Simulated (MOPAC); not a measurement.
Run report: CH$_{6}$BFGeS, energy and gradient calculation

The run: energy and gradient calculation of CH$_{6}$BFGeS. Method and program: PM7, closed shell, dispersion built in (MOPAC 23.2.5).

The geometry: force field.

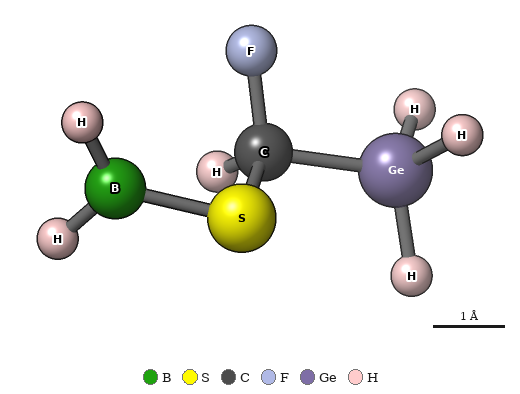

Fig. 1: The input geometry (ball-and-stick view, seen at a tilt). Sticks mark near contacts. Bond lengths as drawn: B–H 1.20 to 1.22 Å, B–S 1.84 Å, C–F 1.46 Å, C–Ge 1.97 Å, C–H 1.12 Å, C–S 1.80 Å and Ge–H 1.53 to 1.58 Å.

### Input file (job.mop)
```
PM7 1SCF DISP GRADIENTS BONDS AUX(PRECISION=9) THREADS=1
CH6BFGeS, PM7

B -1.685300 1 1.718200 1 0.584600 1
S -1.376500 1 -0.091300 1 0.527000 1
C 0.302800 1 0.110700 1 -0.085300 1
F 1.182800 1 0.733700 1 0.893500 1
Ge 1.080900 1 -1.652500 1 -0.473600 1
H -1.507200 1 2.401000 1 1.549400 1
H -2.146500 1 2.304100 1 -0.377900 1
H 0.391700 1 0.729700 1 -1.010100 1
H 2.538300 1 -1.470100 1 -0.922600 1
H 1.073100 1 -2.501000 1 0.859000 1
H 0.211300 1 -2.339400 1 -1.523400 1
```

Command:
```bash
mopac job.mop
```

### What the program printed
```
MOPAC v23.2.5
PM7 CALCULATION RESULTS

 *  PM7        - The PM7 Hamiltonian to be used
 *  1SCF       - DO 1 SCF AND THEN STOP
 *  THREADS=1  - MULTI-THREADING NOT USED
 *  AUX        - OUTPUT AUXILIARY INFORMATION
 *  GRADIENTS  - ALL GRADIENTS TO BE PRINTED
 *  DISP       - PRINT DISPERSION AND HYDROGEN BOND ENERGIES
 *  BONDS      - FINAL BOND-ORDER MATRIX TO BE PRINTED
PM7 1SCF DISP GRADIENTS BONDS AUX(PRECISION=9) THREADS=1
 CH6BFGeS, PM7

   ATOM   CHEMICAL          X               Y               Z
  NUMBER   SYMBOL      (ANGSTROMS)     (ANGSTROMS)     (ANGSTROMS)

     1       B         -1.68530000  *   1.71820000  *   0.58460000  *
     2       S         -1.37650000  *  -0.09130000  *   0.52700000  *
     3       C          0.30280000  *   0.11070000  *  -0.08530000  *
     4       F          1.18280000  *   0.73370000  *   0.89350000  *
     5      Ge          1.08090000  *  -1.65250000  *  -0.47360000  *
     6       H         -1.50720000  *   2.40100000  *   1.54940000  *
     7       H         -2.14650000  *   2.30410000  *  -0.37790000  *
     8       H          0.39170000  *   0.72970000  *  -1.01010000  *
     9       H          2.53830000  *  -1.47010000  *  -0.92260000  *
    10       H          1.07310000  *  -2.50100000  *   0.85900000  *
    11       H          0.21130000  *  -2.33940000  *  -1.52340000  *

          CARTESIAN COORDINATES

    NO.       ATOM           X           Y           Z

     1         B         -1.6853      1.7182      0.5846
     2         S         -1.3765     -0.0913      0.5270
     3         C          0.3028      0.1107     -0.0853
     4         F          1.1828      0.7337      0.8935
     5        Ge          1.0809     -1.6525     -0.4736
     6         H         -1.5072      2.4010      1.5494
     7         H         -2.1465      2.3041     -0.3779
     8         H          0.3917      0.7297     -1.0101
     9         H          2.5383     -1.4701     -0.9226
    10         H          1.0731     -2.5010      0.8590
    11         H          0.2113     -2.3394     -1.5234

           Empirical Formula: C H6 B S F Ge  =    11 atoms

      MOLECULAR POINT GROUP   :   C1

      RHF CALCULATION, NO. OF DOUBLY OCCUPIED LEVELS = 15

 -------------------------------------------------------------------------------
 PM7 1SCF DISP GRADIENTS BONDS AUX(PRECISION=9) THREADS=1
 CH6BFGeS, PM7

     1SCF WAS SPECIFIED, SO BFGS WAS NOT USED
     SCF FIELD WAS ACHIEVED

                              PM7 CALCULATION

          FINAL HEAT OF FORMATION =          0.88493 KCAL/MOL =       3.70255 KJ/MOL

          TOTAL ENERGY            =     -22801.60008 KCAL/MOL = ELECTRONIC ENERGY + CORE-CORE REPULSION
          ENERGY OF ATOMS         =      22802.94921 KCAL/MOL
                              SUM =          1.34913 KCAL/MOL
          DISPERSION ENERGY       =         -0.46420 KCAL/MOL
                              SUM =          0.88493 KCAL/MOL = FINAL HEAT OF FORMATION

          TOTAL ENERGY            =       -988.77096 EV
          ELECTRONIC ENERGY       =      -2874.04658 EV
          CORE-CORE REPULSION     =       1885.27562 EV
          COSMO AREA              =        146.46 SQUARE ANGSTROMS
          COSMO VOLUME            =        142.97 CUBIC ANGSTROMS

          GRADIENT NORM           =        131.59726          =       39.67807 PER ATOM
          IONIZATION POTENTIAL    =          8.898524 EV
          HOMO LUMO ENERGIES (EV) =         -8.899 -1.317
          NO. OF FILLED LEVELS    =         15
          MOLECULAR WEIGHT        =        152.5168         POINT GROUP:  C1

          MOLECULAR DIMENSIONS (Angstroms)

            Atom       Atom       Distance
            H     9    H     6     6.12064
            H     7    H    10     3.63303
            H    11    F     4     3.27780

          SCF CALCULATIONS        =          1

          WALL-CLOCK TIME         =      0.020 SECONDS
          COMPUTATION TIME        =      0.017 SECONDS

          LARGEST ATOMIC GRADIENTS

          Atom     Label                     Cartesian Gradients           Cartesian Coordinates       |Gradient|
                                           X          Y          Z        X          Y          Z

             4       F                  57.451     38.141     56.892    1.18280    0.73370    0.89350     89.398
             3       C                 -64.999    -31.599    -44.715    0.30280    0.11070   -0.08530     84.987
             1       B                  11.749    -23.061      7.501   -1.68530    1.71820    0.58460     26.947
             7       H                  -7.662      6.377    -16.279   -2.14650    2.30410   -0.37790     19.088
            10       H                  -0.050     -9.673     15.813    1.07310   -2.50100    0.85900     18.537
             5      Ge                   1.667      8.300    -13.933    1.08090   -1.65250   -0.47360     16.303
             2       S                  -6.907      9.884     -2.620   -1.37650   -0.09130    0.52700     12.339
             9       H                   9.859      0.862     -1.936    2.53830   -1.47010   -0.92260     10.084
             6       H                   2.488      4.011      7.268   -1.50720    2.40100    1.54940      8.666
            11       H                  -5.453     -2.901     -4.465    0.21130   -2.33940   -1.52340      7.622

       FINAL  POINT  AND  DERIVATIVES

   PARAMETER     ATOM    TYPE            VALUE        GRADIENT
      1          1  B    CARTESIAN X    -1.685300     11.749254  KCAL/ANGSTROM
      2          1  B    CARTESIAN Y     1.718200    -23.061230  KCAL/ANGSTROM
      3          1  B    CARTESIAN Z     0.584600      7.500774  KCAL/ANGSTROM
      4          2  S    CARTESIAN X    -1.376500     -6.906573  KCAL/ANGSTROM
      5          2  S    CARTESIAN Y    -0.091300      9.883733  KCAL/ANGSTROM
      6          2  S    CARTESIAN Z     0.527000     -2.620006  KCAL/ANGSTROM
      7          3  C    CARTESIAN X     0.302800    -64.998827  KCAL/ANGSTROM
      8          3  C    CARTESIAN Y     0.110700    -31.598749  KCAL/ANGSTROM
      9          3  C    CARTESIAN Z    -0.085300    -44.714965  KCAL/ANGSTROM
     10          4  F    CARTESIAN X     1.182800     57.450712  KCAL/ANGSTROM
     11          4  F    CARTESIAN Y     0.733700     38.141210  KCAL/ANGSTROM
     12          4  F    CARTESIAN Z     0.893500     56.892091  KCAL/ANGSTROM
     13          5 Ge    CARTESIAN X     1.080900      1.666770  KCAL/ANGSTROM
     14          5 Ge    CARTESIAN Y    -1.652500      8.300259  KCAL/ANGSTROM
     15          5 Ge    CARTESIAN Z    -0.473600    -13.932907  KCAL/ANGSTROM
     16          6  H    CARTESIAN X    -1.507200      2.488300  KCAL/ANGSTROM
     17          6  H    CARTESIAN Y     2.401000      4.010953  KCAL/ANGSTROM
     18          6  H    CARTESIAN Z     1.549400      7.267724  KCAL/ANGSTROM
     19          7  H    CARTESIAN X    -2.146500     -7.661696  KCAL/ANGSTROM
     20          7  H    CARTESIAN Y     2.304100      6.376593  KCAL/ANGSTROM
     21          7  H    CARTESIAN Z    -0.377900    -16.278973  KCAL/ANGSTROM
     22          8  H    CARTESIAN X     0.391700      1.856287  KCAL/ANGSTROM
     23          8  H    CARTESIAN Y     0.729700     -0.340308  KCAL/ANGSTROM
     24          8  H    CARTESIAN Z    -1.010100     -3.525923  KCAL/ANGSTROM
     25          9  H    CARTESIAN X     2.538300      9.859039  KCAL/ANGSTROM
     26          9  H    CARTESIAN Y    -1.470100      0.861575  KCAL/ANGSTROM
     27          9  H    CARTESIAN Z    -0.922600     -1.935902  KCAL/ANGSTROM
     28         10  H    CARTESIAN X     1.073100     -0.050124  KCAL/ANGSTROM
     29         10  H    CARTESIAN Y    -2.501000     -9.672850  KCAL/ANGSTROM
     30         10  H    CARTESIAN Z     0.859000     15.812998  KCAL/ANGSTROM
     31         11  H    CARTESIAN X     0.211300     -5.453144  KCAL/ANGSTROM
     32         11  H    CARTESIAN Y    -2.339400     -2.901188  KCAL/ANGSTROM
     33         11  H    CARTESIAN Z    -1.523400     -4.464912  KCAL/ANGSTROM

   ATOM   CHEMICAL          X               Y               Z
  NUMBER   SYMBOL      (ANGSTROMS)     (ANGSTROMS)     (ANGSTROMS)

     1       B         -1.68530000  *   1.71820000  *   0.58460000  *
     2       S         -1.37650000  *  -0.09130000  *   0.52700000  *
     3       C          0.30280000  *   0.11070000  *  -0.08530000  *
     4       F          1.18280000  *   0.73370000  *   0.89350000  *
     5      Ge          1.08090000  *  -1.65250000  *  -0.47360000  *
     6       H         -1.50720000  *   2.40100000  *   1.54940000  *
     7       H         -2.14650000  *   2.30410000  *  -0.37790000  *
     8       H          0.39170000  *   0.72970000  *  -1.01010000  *
     9       H          2.53830000  *  -1.47010000  *  -0.92260000  *
    10       H          1.07310000  *  -2.50100000  *   0.85900000  *
    11       H          0.21130000  *  -2.33940000  *  -1.52340000  *

                             CARTESIAN COORDINATES

   1    B       -1.685300000     1.718200000     0.584600000
   2    S       -1.376500000    -0.091300000     0.527000000
   3    C        0.302800000     0.110700000    -0.085300000
   4    F        1.182800000     0.733700000     0.893500000
   5   Ge        1.080900000    -1.652500000    -0.473600000
   6    H       -1.507200000     2.401000000     1.549400000
   7    H       -2.146500000     2.304100000    -0.377900000
   8    H        0.391700000     0.729700000    -1.010100000
   9    H        2.538300000    -1.470100000    -0.922600000
  10    H        1.073100000    -2.501000000     0.859000000
  11    H        0.211300000    -2.339400000    -1.523400000

           Empirical Formula: C H6 B S F Ge  =    11 atoms

      MOLECULAR POINT GROUP   :   C1

                  EIGENVALUES
 -40.05740 -27.44859 -21.36068 -17.70756 -16.58095 -16.03042 -15.63764 -15.16394
 -13.42796 -12.63845 -12.04600 -11.70477 -11.53019 -10.33466  -8.89852  -1.31709
  -0.63216  -0.21160   0.09867   0.47355   0.51659   0.57621   1.03185   1.12368
   1.34081   1.94621   2.16243   3.30846   4.00650   4.76525   5.39272

              NET ATOMIC CHARGES AND DIPOLE CONTRIBUTIONS

  ATOM NO.   TYPE          CHARGE      No. of ELECS.   s-Pop       p-Pop       d-Pop
    1          B           0.097847        2.9022     0.79211     2.11004
    2          S          -0.221118        6.2211     1.90106     4.21535     0.10471
    3          C          -0.142834        4.1428     1.14251     3.00033
    4          F          -0.206763        7.2068     1.97959     5.22717
    5         Ge          -0.132957        4.1330     1.00205     3.13090
    6          H           0.058056        0.9419     0.94194
    7          H           0.052803        0.9472     0.94720
    8          H           0.165063        0.8349     0.83494
    9          H           0.104119        0.8959     0.89588
   10          H           0.128360        0.8716     0.87164
   11          H           0.097423        0.9026     0.90258
 DIPOLE           X         Y         Z       TOTAL
 POINT-CHG.    -0.027    -0.384    -1.921     1.959
 HYBRID         0.417     0.381     0.195     0.598
 SUM            0.390    -0.003    -1.725     1.769

          ATOMIC ORBITAL ELECTRON POPULATIONS

     Atom    s        px        py        pz      x^2-y^2     xz        z^2       yz        xy
    1  B   0.79211   0.18231   0.87091   1.05682
    2  S   1.90106   1.06025   1.28061   1.87450   0.04922   0.01243   0.01810   0.00504   0.01992
    3  C   1.14251   0.90973   1.12684   0.96375
    4  F   1.97959   1.70949   1.85612   1.66157
    5 Ge   1.00205   1.07792   0.92478   1.12820
    6  H   0.94194
    7  H   0.94720
    8  H   0.83494
    9  H   0.89588
   10  H   0.87164
   11  H   0.90258

          BONDING CONTRIBUTION OF EACH M.O.

  0.1335  1.0813  1.4739  1.7567  1.0623  0.3773  1.9008  1.2388  1.6425  1.7300
  1.9290  1.8201  1.7224  1.5966  0.2808 -0.2776 -1.4529 -0.6972 -0.6569 -0.1318
 -0.0830 -0.0253 -1.8776 -1.8054 -1.5146 -1.6218 -1.8425 -2.0657 -1.9323 -1.9498
 -1.8113

            (VALENCIES)   BOND ORDERS

     1  B     (2.978)     7  H 0.976     6  H 0.975     2  S 0.971     3  C 0.041

     2  S     (2.048)     3  C 1.004     1  B 0.971     4  F 0.031     5 Ge 0.012

     3  C     (3.889)     2  S 1.004     8  H 0.958     5 Ge 0.951     4  F 0.933     1  B 0.041

     4  F     (0.981)     3  C 0.933     2  S 0.031

     5 Ge     (3.920)    11  H 0.983     9  H 0.981    10  H 0.977     3  C 0.951     2  S 0.012

     6  H     (0.997)     1  B 0.975     7  H 0.012

     7  H     (0.997)     1  B 0.976     6  H 0.012

     8  H     (0.973)     3  C 0.958

     9  H     (0.989)     5 Ge 0.981

    10  H     (0.984)     5 Ge 0.977

    11  H     (0.991)     5 Ge 0.983

 *                    *
 * JOB ENDED NORMALLY *
 *                    *

 TOTAL JOB TIME:             0.04 SECONDS

 == MOPAC DONE ==
```

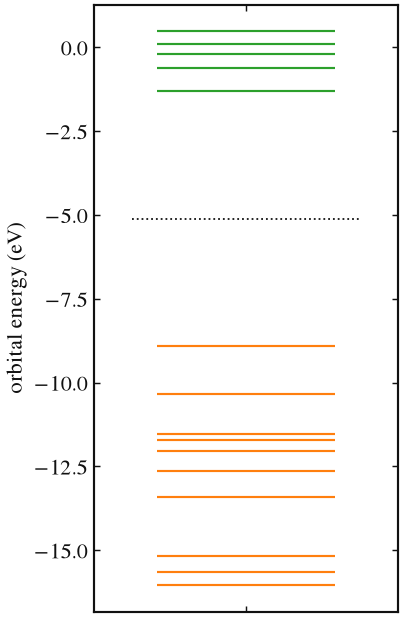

Fig. 2: Orbital energies near the frontier; the dotted line parts filled from empty levels, and levels within 0.02 eV of each other stand side by side. Highest filled −8.90 eV, lowest empty −1.32 eV, 7.58 eV apart.

### Summary

| quantity | value |
| --- | --- |
| outcome | converged |
| total energy | −36.336663 hartree |
| dispersion energy | −0.000740 hartree |
| heat of formation | 0.88 kcal/mol |
| basis functions | 31 |
| largest force | 3.877 eV/Å |
| HOMO | −8.90 eV |
| LUMO | −1.32 eV |
| dipole moment | 1.77 D |
| hardware | 1 thread of Arm Neoverse N1, 16 GiB of memory available, shared host |
| peak memory | 0.11 GiB |

MOPAC's energies along a path are heats of formation.
